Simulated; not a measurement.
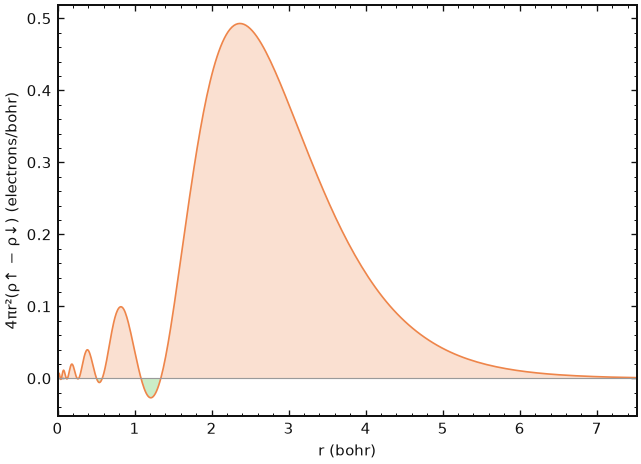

**Figure 1.** The radial spin density. The curve integrates to 1 unpaired electron, held by 7p (+1). Its largest value, 0.493 electrons/bohr, lies near r = 2.4 bohr. Regions of the opposite sign hold 0.0048 electrons in all, from the polarisation of filled shells.

**Atomic calculation for Ts**

System: atomic tennessine (Ts) in the configuration [Rn] 5f14 6d10 7s2 7p5 (high spin).
Method: scalar-relativistic Kohn-Sham, PBEsol, spin-polarised, spherical densities, finite nucleus (the in-house radial solver).

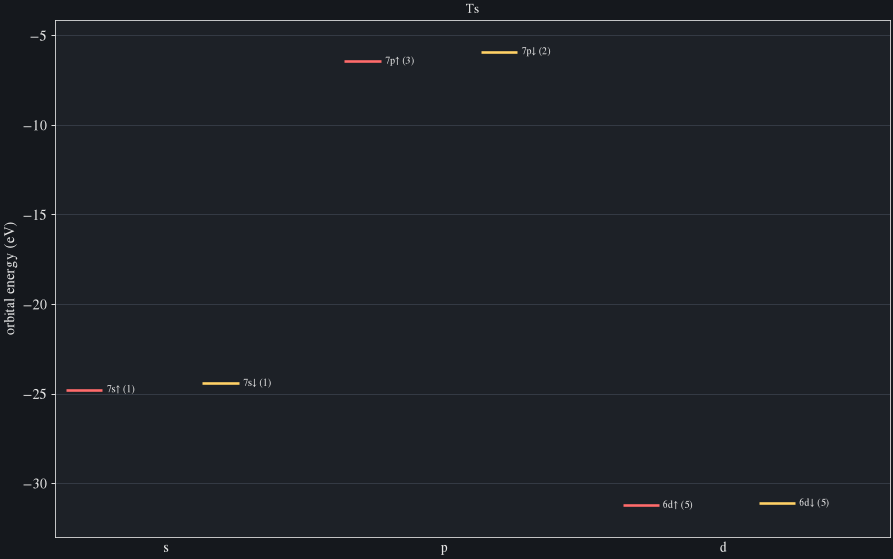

**Figure 2.** The outer levels are drawn by angular momentum (occupations in brackets, up spins at the left of each column and down spins at the right). The highest occupied level is 7p down at −5.91 eV. From the top down the occupied levels run 7p down (−5.91 eV), 7p up (−6.44 eV), 7s down (−24.4 eV), 7s up (−24.8 eV), 6d down (−31.1 eV), 6d up (−31.2 eV). The largest exchange splitting (down less up) among the shells drawn in both spins is that of 7p, 0.531 eV.

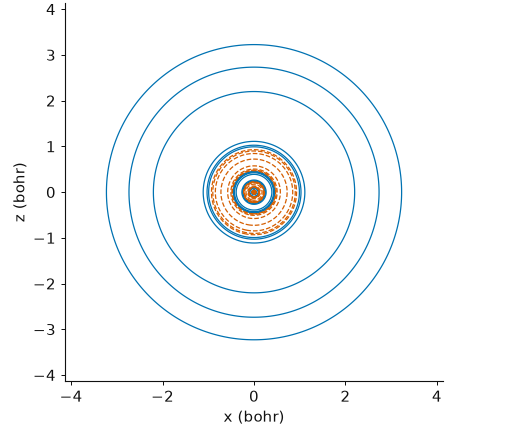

**Figure 3.** One occupied orbital of down spin is shown. In the xz plane through the nucleus, contours of ψ are drawn, solid for positive and dashed for negative values, each about twice the one before. The radial function comes from the spherical calculation and is multiplied by a real spherical harmonic; the overall sign is chosen so that the largest lobe of P(r) is positive; at the scalar-relativistic level it is the large component. It is 7s of down spin. It has no angular node and 6 radial nodes, at r = 0.00898, 0.0406, 0.107, 0.230, 0.462 and 0.960 bohr; only the outer 3 can be made out at this scale. The outermost maximum of P² lies at 1.67 bohr, ⟨r⟩ = 1.87 bohr, 90 % of the charge lies within 2.67 bohr, and the eigenvalue is −24.4 eV, with 1 electron in the shell for this spin.

These pictures come from the run below.

Input file:
```
Z 117
configuration [Rn] 5f14 6d10 7s2 7p3 7p2
relativity scalar-relativistic
functional pbe_sol,pbe_sol
spin polarised
nucleus finite rms 6.1289 fm
c 137.035999084
```

Energies in input and log are in hartree, lengths in bohr (the nuclear radius in fm).

The program's output:
```
1s      1   1.0000       -7982.24293776
2s      1   1.0000       -1663.25150150
2p      1   3.0000       -1206.04308470
3s      1   1.0000        -451.05522011
3p      1   3.0000        -329.88083720
3d      1   5.0000        -263.18600470
4s      1   1.0000        -132.18154102
4p      1   3.0000         -93.06089019
4d      1   5.0000         -67.75209889
4f      1   7.0000         -45.15498068
5s      1   1.0000         -36.19558992
5p      1   3.0000         -23.00387806
5d      1   5.0000         -13.61393190
5f      1   7.0000          -5.14938375
6s      1   1.0000          -7.57779023
6p      1   3.0000          -3.79008140
6d      1   5.0000          -1.14795070
7s      1   1.0000          -0.91069334
7p      1   3.0000          -0.23670766
1s      2   1.0000       -7982.24252851
2s      2   1.0000       -1663.25129814
2p      2   3.0000       -1206.04280485
3s      2   1.0000        -451.05497826
3p      2   3.0000        -329.88059819
3d      2   5.0000        -263.18579240
4s      2   1.0000        -132.18123311
4p      2   3.0000         -93.06057102
4d      2   5.0000         -67.75176833
4f      2   7.0000         -45.15466588
5s      2   1.0000         -36.19501348
5p      2   3.0000         -23.00333078
5d      2   5.0000         -13.61325673
5f      2   7.0000          -5.14849036
6s      2   1.0000          -7.57634489
6p      2   3.0000          -3.78872575
6d      2   5.0000          -1.14373863
7s      2   1.0000          -0.89770881
7p      2   2.0000          -0.21720974
Etot -52876.97224528598
Ekin 73064.69026213692
Encl -143674.73480684106
Eh 18465.086148567127
Exc -732.0138491489645
err 1.52843114931794e-08
it 14
```

Summary:

- outcome: converged
- total energy: −52876.9722 hartree
- kinetic energy: 73064.6903 hartree
- electron–nucleus energy: −143674.7348 hartree
- Hartree energy: 18465.0861 hartree
- exchange–correlation energy: −732.013849 hartree
- radius at density 0.001 e/bohr³: 4.84 bohr
- SCF iterations: 14
- hardware: 1 CPU thread, shared host

The run behind this took 0.4 s of wall time on one thread (processor not recorded).
